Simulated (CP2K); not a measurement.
# BF (SMILES [B]F): HF/3-21G

Aim: the energy change on altering one bond length of BF at HF/3-21G, from 2 runs. 

The results are computed with CP2K 2026.2.

### 1 The molecule

BF has 2 atoms, charge 0, and is taken as a singlet. SMILES: `[B]F`. The shape is that of a PBE0-D4/def2-TZVP optimisation.

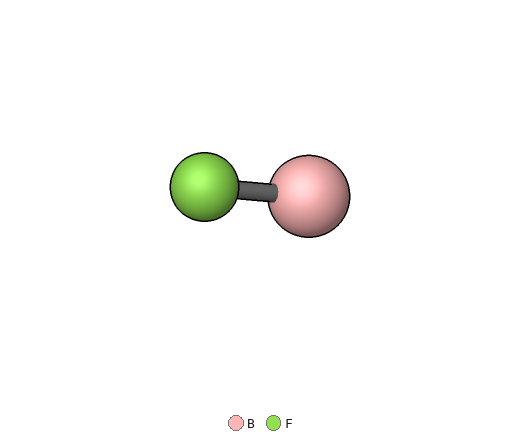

Viewed from a chosen angle; boron pink, fluorine green.

### 2 A single-point energy at HF/3-21G

Input file molecule.xyz:

```xyz
2

B      0.000000     0.000000    -0.009350
F      0.000000     0.000000     1.253740
```

Input file run.inp:

```
&FORCE_EVAL
  METHOD QS
  &DFT
    BASIS_SET_FILE_NAME ./3_21g.basis
    POTENTIAL_FILE_NAME POTENTIAL
    # Quickstep
    &QS
      METHOD GAPW
      EPS_DEFAULT 1.0E-10
    &END QS
    # plane-wave cutoff in Ry
    &MGRID
      CUTOFF 280
      REL_CUTOFF 50
      NGRIDS 4
    &END MGRID
    # cluster boundary conditions
    &POISSON
      PERIODIC NONE
      POISSON_SOLVER WAVELET
    &END POISSON
    # self-consistent field
    &SCF
      SCF_GUESS ATOMIC
      EPS_SCF 1.0E-07
      MAX_SCF 150
      ADDED_MOS 3
      &DIAGONALIZATION
        ALGORITHM STANDARD
      &END DIAGONALIZATION
      &MIXING
        METHOD DIRECT_P_MIXING
        ALPHA 0.4
      &END MIXING
    &END SCF
    # exchange and correlation
    &XC
      &XC_FUNCTIONAL NONE
      &END XC_FUNCTIONAL
      &HF
        FRACTION 1
        &SCREENING
          EPS_SCHWARZ 1.0E-10
        &END SCREENING
        &MEMORY
          MAX_MEMORY 1050
        &END MEMORY
      &END HF
    &END XC
    &PRINT
      &MOMENTS
        PERIODIC F
        REFERENCE COM
        MAX_MOMENT 1
      &END MOMENTS
      &MO ON
        ENERGIES T
        OCCUPATION_NUMBERS T
        NDIGITS 6
        &EACH
          QS_SCF 0
        &END EACH
        ADD_LAST NUMERIC
      &END MO
      &LOWDIN ON
      &END LOWDIN
      &HIRSHFELD OFF
      &END HIRSHFELD
      &MO_MOLDEN ON
        NDIGITS 8
      &END MO_MOLDEN
    &END PRINT
  &END DFT
  # structure
  &SUBSYS
    # vacuum box
    &CELL
      ABC 11.3 11.3 11.3
      PERIODIC NONE
    &END CELL
    &TOPOLOGY
      COORD_FILE_NAME molecule.xyz
      COORD_FILE_FORMAT XYZ
      &CENTER_COORDINATES
      &END CENTER_COORDINATES
    &END TOPOLOGY
    &KIND B
      BASIS_SET 3-21G
      POTENTIAL ALL
      LEBEDEV_GRID 194
      RADIAL_GRID 100
    &END KIND
    &KIND F
      BASIS_SET 3-21G
      POTENTIAL ALL
      LEBEDEV_GRID 194
      RADIAL_GRID 100
    &END KIND
  &END SUBSYS
&END FORCE_EVAL

&GLOBAL
  PROJECT_NAME run
  RUN_TYPE ENERGY
  PRINT_LEVEL MEDIUM
&END GLOBAL
```

Run with:

```sh
$ OMP_NUM_THREADS=1 cp2k.psmp -i run.inp > run.out 2>&1
```

Log:

```text
CP2K| version string:                                       CP2K version 2026.2
[...]
 GLOBAL| Method name                                                        CP2K
[...]
 GLOBAL| Run type                                                         ENERGY
[...]
 DFT| Spin restricted Kohn-Sham (RKS) calculation                            RKS
 DFT| Multiplicity                                                             1
[...]
 DFT| Charge                                                                   0
[...]
 QS| Method:                                                                GAPW
[...]
 QS| Density cutoff [a.u.]:                                                140.0
[...]
 QS| Relative density cutoff [a.u.]:                                        25.0
[...]
                             - Atoms:                                          2
[...]
                             - Spherical basis functions:                     18
[...]
 Number of electrons:                                                         14
[...]
     1 P_Mix/Diag. 0.40E+00    0.9     0.32811739      -123.4760013183 -1.23E+02
[...]
    15 DIIS/Diag.  0.24E-07    0.5     7.3214E-09      -123.4336965427  0.00E+00
  *** SCF run converged in    15 steps ***
[...]
  Overlap energy of the core charge distribution:               0.00001692316359
  Self energy of the core charge distribution:               -120.81572749360511
  Core Hamiltonian energy:                                    -10.90707836261215
  Hartree energy:                                              19.59531256865831
  Exchange-correlation energy:                                  0.00000000000000
  Hartree-Fock Exchange energy:                               -13.89116154484537
[...]
                     Mulliken Population Analysis
 #  Atom  Element  Kind  Atomic population                           Net charge
       1     B        1          4.645745                              0.354255
       2     F        2          9.354255                             -0.354255
 # Total charge                             14.000000                  0.000000
[...]
  Dipole moment [Debye]
    X= -0.5229299E-09 Y= -0.5229227E-09 Z=  0.7688682E+00  Total=      0.7688682
 ENERGY| Total FORCE_EVAL ( QS ) energy [hartree]           -123.433696542737536
[...]
```

It took 9 s on 1 thread of Arm Neoverse V2, shared host; peak memory 0.69 GiB.

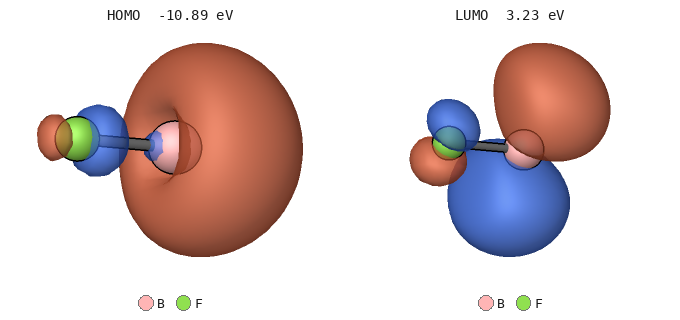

Frontier orbitals of this run, surfaces at ±0.2 Å^-3/2.

### 3 The distorted shape, same level

Input file molecule.xyz:

```xyz
2

B      0.000000     0.000000    -0.198860
F      0.000000     0.000000     1.253740
```

Input file job.inp:

```
&FORCE_EVAL
  METHOD Quickstep
  &DFT
    BASIS_SET_FILE_NAME ./3_21g.basis
    POTENTIAL_FILE_NAME POTENTIAL
    CHARGE 0
    MULTIPLICITY 1
    ! Quickstep
    &QS
      METHOD GAPW
      EPS_DEFAULT 1.0E-10
    &END
    &MGRID
      CUTOFF 280
      REL_CUTOFF 50
      NGRIDS 4
    &END
    &POISSON
      PERIODIC NONE
      POISSON_SOLVER WAVELET
    &END
    ! self-consistent field
    &SCF
      SCF_GUESS ATOMIC
      EPS_SCF 1.0E-06
      MAX_SCF 40
      &OT ON
        MINIMIZER DIIS
        PRECONDITIONER FULL_SINGLE_INVERSE
      &END
      &OUTER_SCF
        EPS_SCF 1.0E-06
        MAX_SCF 10
      &END
    &END
    &XC
      &XC_FUNCTIONAL NONE
      &END
      ! exact exchange
      &HF
        FRACTION 1
        &SCREENING
          EPS_SCHWARZ 1.0E-10
          SCREEN_ON_INITIAL_P F
        &END
        &INTERACTION_POTENTIAL
          POTENTIAL_TYPE COULOMB
        &END
        &MEMORY
          MAX_MEMORY 1050
        &END
      &END
    &END
    ! extra output
    &PRINT
      &MOMENTS
        PERIODIC F
        REFERENCE COM
        MAX_MOMENT 1
      &END
      &MO_CUBES
        NLUMO 5
        NHOMO -1
        WRITE_CUBE F
      &END
      &LOWDIN ON
      &END
      &HIRSHFELD OFF
      &END
      &MO_MOLDEN ON
        NDIGITS 8
        NLUMO 5
      &END
    &END
  &END
  ! structure
  &SUBSYS
    ! box in angstrom
    &CELL
      ABC [angstrom] 11.5 11.5 11.5
      PERIODIC NONE
    &END
    &TOPOLOGY
      COORD_FILE_NAME molecule.xyz
      COORD_FILE_FORMAT XYZ
      &CENTER_COORDINATES
      &END
    &END
    &KIND B
      BASIS_SET 3-21G
      POTENTIAL ALL
      LEBEDEV_GRID 194
      RADIAL_GRID 100
    &END
    &KIND F
      BASIS_SET 3-21G
      POTENTIAL ALL
      LEBEDEV_GRID 194
      RADIAL_GRID 100
    &END
  &END
&END

&GLOBAL
  PROJECT job
  RUN_TYPE ENERGY
  PRINT_LEVEL MEDIUM
&END
```

Run with:

```sh
$ OMP_NUM_THREADS=1 cp2k.psmp -i job.inp -o job.out
```

Log:

```text
CP2K| version string:                                       CP2K version 2026.2
[...]
 GLOBAL| Method name                                                        CP2K
[...]
 GLOBAL| Run type                                                         ENERGY
[...]
 DFT| Spin restricted Kohn-Sham (RKS) calculation                            RKS
 DFT| Multiplicity                                                             1
[...]
 DFT| Charge                                                                   0
[...]
 QS| Method:                                                                GAPW
[...]
 QS| Density cutoff [a.u.]:                                                140.0
[...]
 QS| Relative density cutoff [a.u.]:                                        25.0
[...]
                             - Atoms:                                          2
[...]
                             - Spherical basis functions:                     18
[...]
 Number of electrons:                                                         14
[...]
     1 OT DIIS     0.80E-01    1.0     1.66162670      -121.0308622897 -1.21E+02
[...]
    10 OT DIIS     0.80E-01    0.6     0.00000091      -123.4170212644 -4.02E-12
  *** SCF run converged in    10 steps ***
[...]
  Overlap energy of the core charge distribution:               0.00000026309929
  Self energy of the core charge distribution:               -120.81572749360511
  Core Hamiltonian energy:                                    -11.11149952363278
  Hartree energy:                                              19.77864668790384
  Exchange-correlation energy:                                  0.00000000000000
  Hartree-Fock Exchange energy:                               -13.83771473449854
[...]
                     Mulliken Population Analysis
 #  Atom  Element  Kind  Atomic population                           Net charge
       1     B        1          4.576760                              0.423240
       2     F        2          9.423240                             -0.423240
 # Total charge                             14.000000                  0.000000
[...]
  Dipole moment [Debye]
    X= -0.2113594E-05 Y=  0.2356409E-04 Z= -0.1603136E+00  Total=      0.1603136
[...]
 HOMO - LUMO gap [eV] :   13.793426
 ENERGY| Total FORCE_EVAL ( QS ) energy [hartree]           -123.417021264350367
[...]
```

It took 47 s on 1 thread of Arm Neoverse V2, shared host; peak memory 0.69 GiB.

### 4 What came out

At HF/3-21G:

| quantity | value |
| --- | --- |
| first shape: total energy | -123.43370 Eh |
| first shape: dipole moment | 0.77 D |
| first shape: HOMO energy | -10.89 eV |
| first shape: LUMO energy | 3.23 eV |
| first shape: HOMO–LUMO gap | 14.13 eV |
| distorted shape: total energy | -123.41702 Eh |
| distorted shape: dipole moment | 0.16 D |
| distorted shape: HOMO energy | -11.44 eV |
| distorted shape: LUMO energy | 2.35 eV |
| distorted shape: HOMO–LUMO gap | 13.79 eV |
| energy change with the B1–F2 bond stretched from 1.263 to 1.453 Å | 0.454 eV |

**Reading.** With the B1–F2 bond stretched from 1.263 to 1.453 Å the energy rises by 0.45 eV (10.5 kcal/mol). The first shape isn't relaxed at this level, so the change isn't measured from a minimum.
